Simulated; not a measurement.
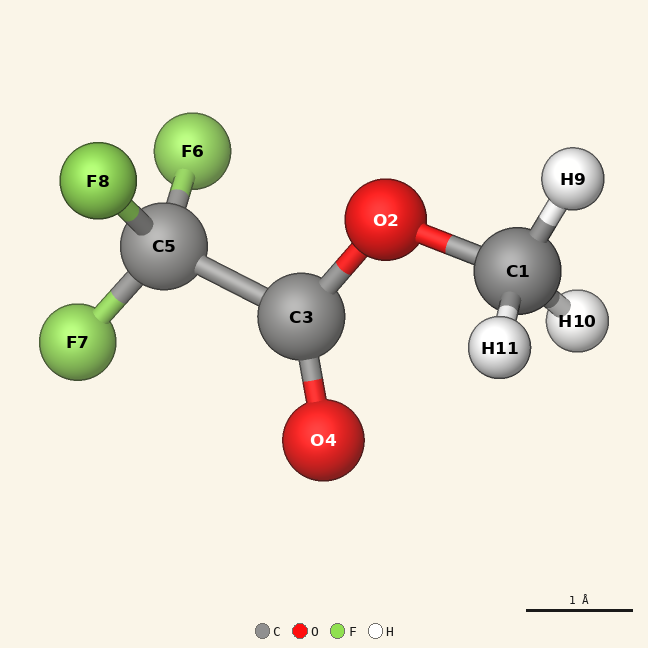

Atoms carry their numbers in the input. The computed structure is the end point of a PBE0-D4/def2-TZVP optimisation.

Give the bond lengths.

```csv
bond,length (Å),order
C1–O2,1.430,single
C1–H9,1.086,single
C1–H10,1.090,single
C1–H11,1.090,single
O2–C3,1.320,single
C3–O4,1.193,double
C3–C5,1.545,single
C5–F6,1.333,single
C5–F7,1.321,single
C5–F8,1.333,single
```

Time and hardware: the PBE0-D4/def2-TZVP relaxation behind this needed 14 s of wall time on one NVIDIA H100 GPU, with 2 threads of AMD EPYC 7R13. Shared host and GPU; development build.
